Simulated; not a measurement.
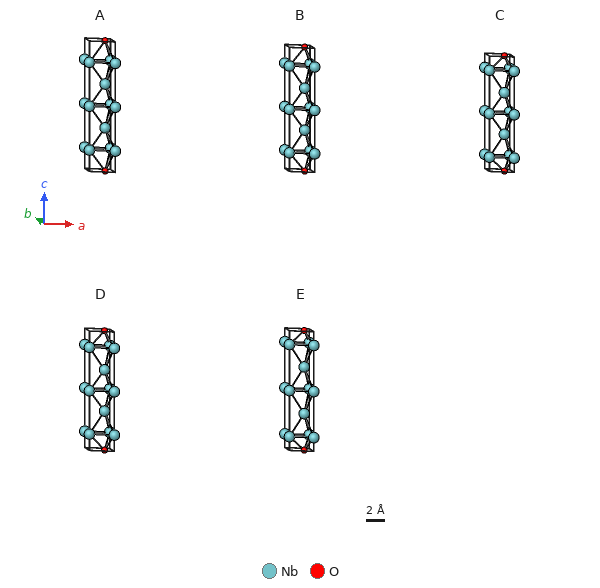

5 geometries from one relaxation of crystalline Nb₅O (a generated structure, set up in P-6m2) (coarse preliminary run), in shuffled order. The picture is a ball-and-stick view of the cell of the calculation, seen slightly off an axis.

These are results of DFT PBE, scalar-relativistic, plane waves, PAW, not measurements. Set-up: plane-wave cutoff 420 eV; k-point mesh 6 × 6 × 2; occupations gaussian; smearing width 0.1 eV; no spin polarisation; cell and atoms relaxed; force threshold 0.04 eV/Å; at most 70 steps.

Put them in the order of the run, from the start to the converged end.

A, B, D, C, E. They are steps 0, 1, 2, 3, 8, at +5.523 eV per cell of the calculation, +2.997 eV per cell of the calculation, +1.286 eV per cell of the calculation, +0.334 eV per cell of the calculation relative to the last. The largest moves relative to the cell, 0.65 Å, are those of Nb atoms. O stays in place. The drawn cell changes as follows: a = b 3.075 → 2.892 Å (−5.9 %), c 14.651 → 13.439 Å (−8.3 %); the volume changes by −18.8 %. Among the contacts that change: Nb–Nb 4.796 → 3.091 Å, Nb–O 2.983 → 2.275 Å, Nb–Nb 3.075 → 2.892 Å, Nb–Nb 3.032 → 3.108 Å. New near contacts form: Nb–Nb (4.80 → 3.09 Å). The space group stays P-6m2 (No. 187). After 7 accepted moves (8 points after the start) the energy has fallen by 5.523 eV per cell of the calculation. Largest force component: 2.9 eV/Å at the start, 0.012 eV/Å at the end. The pressure goes from −17.64 to −0.11 GPa. The SCF was repeated once at an unchanged geometry on a basis and grid sized afresh for the cell, which shifted the energy by 7.7 meV per cell of the calculation at most. Cost: 70 s on 1 thread of Arm Neoverse V1 (shared host), peak memory 0.36 GiB.
